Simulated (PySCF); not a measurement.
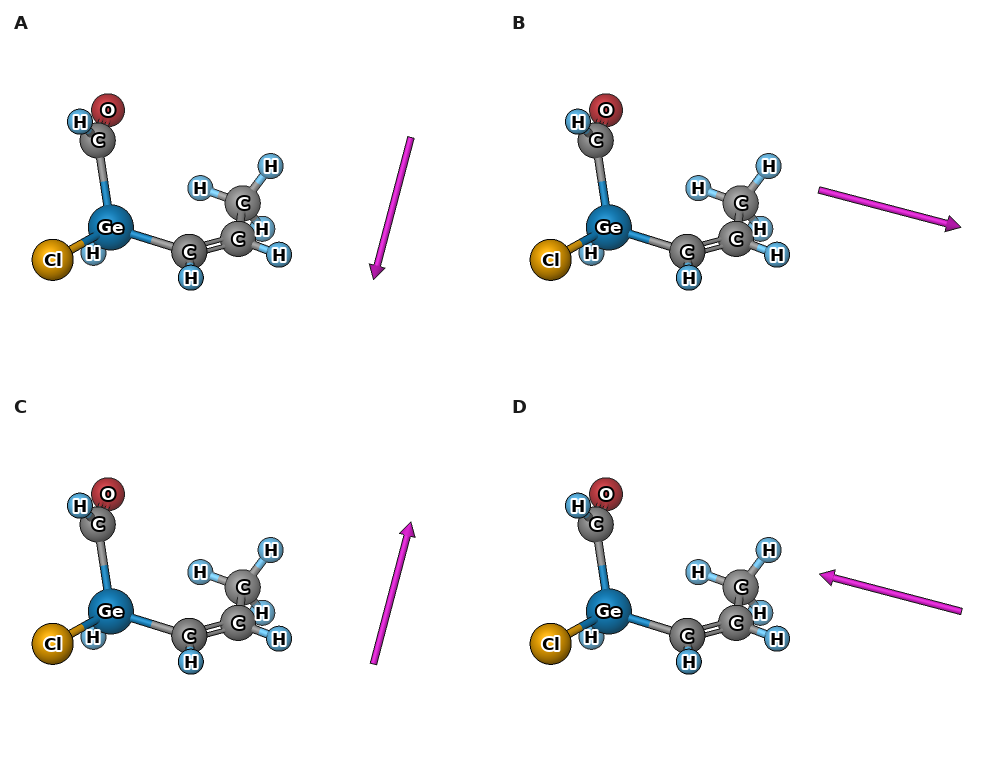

The same molecule four times, each with an arrow. Computed geometry: GFN2-xTB optimisation. No frequency run is at hand to confirm it as a minimum. Level of theory: PBE0/def2-SVPD, gas phase (PySCF 2.14.0).

### Which arrow points along the dipole moment, from the negative to the positive end?

B. The dipole moment is 2.23 D.

The geometry is semi-empirical. Around Ge such bond lengths and angles can be off by a tenth of an ångström or more and by several degrees, and values that hang on the shape move with them.

The TDDFT PBE0/def2-SVPD run behind this (14 atoms in its input) took 52 s (wall time) on one thread of Arm Neoverse V2, with a peak memory of 0.87 GiB. The host was shared with other jobs.
